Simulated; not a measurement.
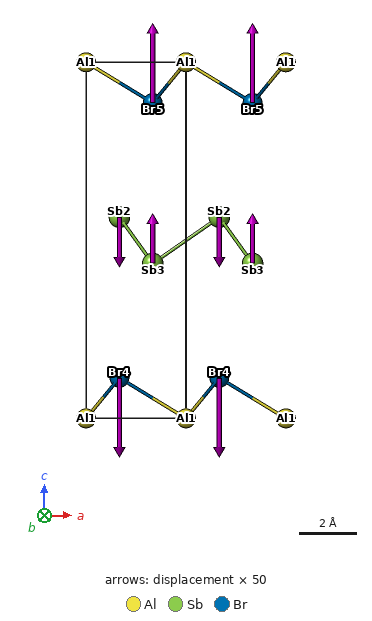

A relaxation of crystalline AlSb2Br2 (built on the YAl2Si2 type). The starting structure is drawn; purple arrows show the displacements (the part carried along by the change of the cell is left out), magnified 50 times.

The picture is a ball-and-stick view of the cell of the calculation, repeated 2 × 1 × 1 with one cell outlined, seen along the b axis.

Case: YAl2Si2 type (P-3m1, No. 164).

These are results of DFT PBE, scalar-relativistic, plane waves, PAW, not measurements.

Input
```yaml
crystal:
  lattice:
    - [4.0918305544, 0.0, 0.0]
    - [-2.0459152772, 3.5436292081, 0.0]
    - [0.0, 0.0, 12.635616451]
  atoms:
    - { symbol: Al, position: [0.0, 0.0, 0.0] }
    - { symbol: Sb, position: [0.3333333333, 0.6666666667, 0.5649619601] }
    - { symbol: Sb, position: [0.6666666667, 0.3333333333, 0.4350380399] }
    - { symbol: Br, position: [0.3333333333, 0.6666666667, 0.1139588943] }
    - { symbol: Br, position: [0.6666666667, 0.3333333333, 0.8860411057] }
basis:
  ecutwfc: 420
kpoints:
  mp_grid: { grid: [12, 12, 4] }
hamiltonian:
  xc: pbe
scf:
  occupations: { method: gaussian, width: 0.1 }
output:
  forces: true
  stress: true
  eigenvalues: true
  write_density: true
  write_potential: true
  elf: true
  volumetric_format: npy
relax:
  adjacent_minimum: "off"
  f_tol: 0.01
  max_steps: 80
  cell: { stress_tol: 0.05 }
```

Run as
```bash
dft run input.yaml --threads 1 --pin off --max-ram 2560MiB --backend cpu --events-out ev --progress --plain --runs-dir out
```

Atoms of which element are displaced furthest, and by how much?

Bromine: up to 0.057 Å, against 0.036 Å for antimony.

What did the optimiser do to the structure, and how much energy did it gain?

Over 7 accepted moves (8 points after the start) the energy falls by 3.9 meV per cell of the calculation. Largest force component: 0.03 eV/Å at the start, 0.00079 eV/Å at the end. Pressure: −0.05 GPa at the start and 0.00 GPa at the end. The SCF was repeated once at an unchanged geometry on a basis and grid sized afresh for the cell, which shifted the energy by 0.8 meV per cell of the calculation at most. The largest moves relative to the cell, 0.057 Å, are those of Br4 and Br5. Br4 goes along −c. By element the largest moves are Br 0.057 Å, Sb 0.036 Å. Al stays in place. The volume changes by +4.0 %, with a = b 4.092 → 4.071 Å (−0.5 %), c 12.636 → 13.274 Å (+5.0 %). The space group stays P-3m1 (No. 164). Cost: 3.4 min on 1 thread of Arm Neoverse V2 (shared host), peak memory 0.6 GiB.

Limits of the set-up: without a dispersion correction the spacing of layers or molecules that only dispersion holds together is unreliable.
